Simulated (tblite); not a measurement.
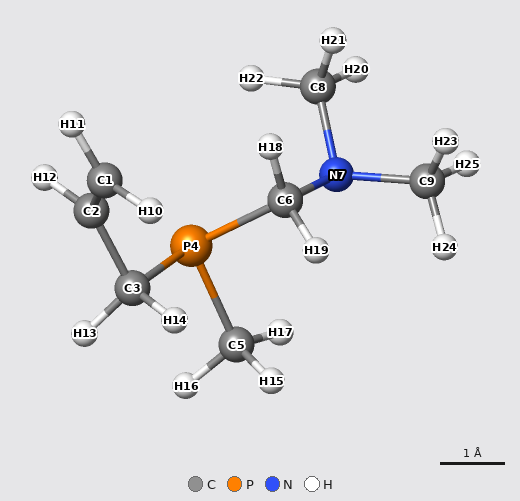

Starting structure of C7H16NP. The picture is a ball-and-stick view, seen at a tilt.

The calculation used GFN2-xTB geometry optimisation, gas phase (tblite 0.8.0).

```xyz
25

C     2.8779   -0.8367    1.8660
C     2.7217   -0.6347    0.5380
C     2.2464    0.6306   -0.0635
P     0.7224    0.0993   -0.9439
C     0.2357    1.6844   -1.6983
C    -0.4653    0.0168    0.4610
N    -1.7091   -0.2631   -0.2470
C    -1.9387   -1.7068   -0.3711
C    -2.8340    0.3341    0.4702
H     2.6063   -0.0686    2.5948
H     3.2486   -1.7779    2.2463
H     3.0247   -1.4433   -0.1258
H     2.9806    1.0127   -0.7604
H     2.0446    1.4125    0.6735
H     0.1695    2.4991   -0.9647
H     0.9696    1.9797   -2.4489
H    -0.7324    1.6039   -2.2002
H    -0.2173   -0.7502    1.2110
H    -0.4786    0.9941    0.9731
H    -2.8619   -1.8935   -0.9326
H    -2.0398   -2.1978    0.6041
H    -1.1434   -2.2034   -0.9314
H    -2.9314   -0.0400    1.5034
H    -2.7310    1.4191    0.5182
H    -3.7764    0.1539   -0.0609
```

**Where does the relaxation end?**

The largest move after the best rigid fit is that of H22, 0.94 Å. Largest moves by element: H 0.94 Å, C 0.52 Å, P 0.27 Å, N 0.17 Å. Near-neighbour distances that change, for instance: C3–P4 1.838 → 1.878 Å, C1–C2 1.352 → 1.321 Å, P4–C5 1.822 → 1.848 Å, P4–C6 1.842 → 1.867 Å. Among the angles between lasting bonds that change: P4–C6–N7 100.9° → 110.0°, C2–C3–P4 102.3° → 110.3°, P4–C6–H18 113.9° → 108.7°. The energy falls by 27.5 kJ/mol in 169 geometry steps.

History of the run:

```
step  E − E(0), kJ/mol
   0              0.00
   1             -7.61
   2            -12.44
   3            -14.88
   4            -16.68
   5            -18.05
   6            -19.02
   7            -19.71
   8            -20.26
   9            -20.73
  10            -21.11
  18            -22.73
  27            -23.68
  35            -24.17
  43            -24.75
  52            -25.08
  60            -25.39
  69            -25.86
  77            -26.11
  85            -26.24
  94            -26.39
 102            -26.81
 110            -26.99
 119            -27.07
 127            -27.12
 136            -27.21
 144            -27.32
 152            -27.36
 161            -27.41
 169            -27.45
```

Final geometry:

```xyz
25

C     2.7108   -0.4721    2.0933
C     2.7408   -0.5769    0.7768
C     2.2781    0.4818   -0.1590
P     0.7706   -0.1046   -1.1125
C     0.2579    1.5231   -1.8211
C    -0.4101   -0.1104    0.3335
N    -1.7757   -0.1450   -0.1417
C    -2.0838   -1.4096   -0.7718
C    -2.7162    0.1647    0.9150
H     2.3576    0.4219    2.5819
H     3.0412   -1.2677    2.7388
H     3.0972   -1.4858    0.3091
H     3.0488    0.6869   -0.9079
H     2.0438    1.4065    0.3754
H     0.2895    2.3102   -1.0689
H     0.9142    1.7792   -2.6508
H    -0.7598    1.4200   -2.1915
H    -0.1655   -0.9684    0.9873
H    -0.2602    0.8087    0.9103
H    -3.0912   -1.3698   -1.1842
H    -2.0191   -2.2586   -0.0732
H    -1.3761   -1.5764   -1.5849
H    -2.6837   -0.5633    1.7410
H    -2.4967    1.1542    1.3150
H    -3.7237    0.1755    0.5010
```

After the run, drawn alike:

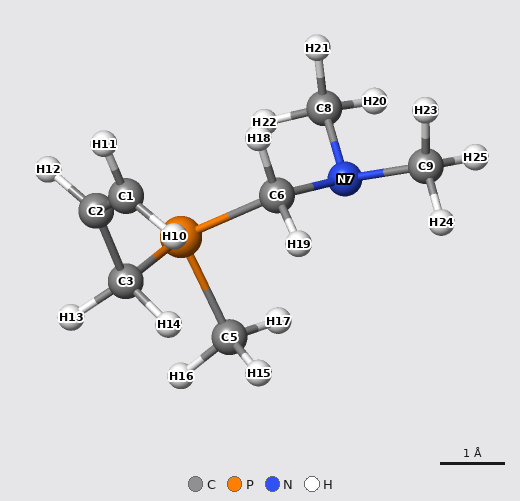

The GFN2-xTB geometry optimisation behind this (25 atoms in its input) took 1.6 s of wall time on one thread of Arm Neoverse V1, with a peak memory of 0.18 GiB. The host was shared with other jobs.
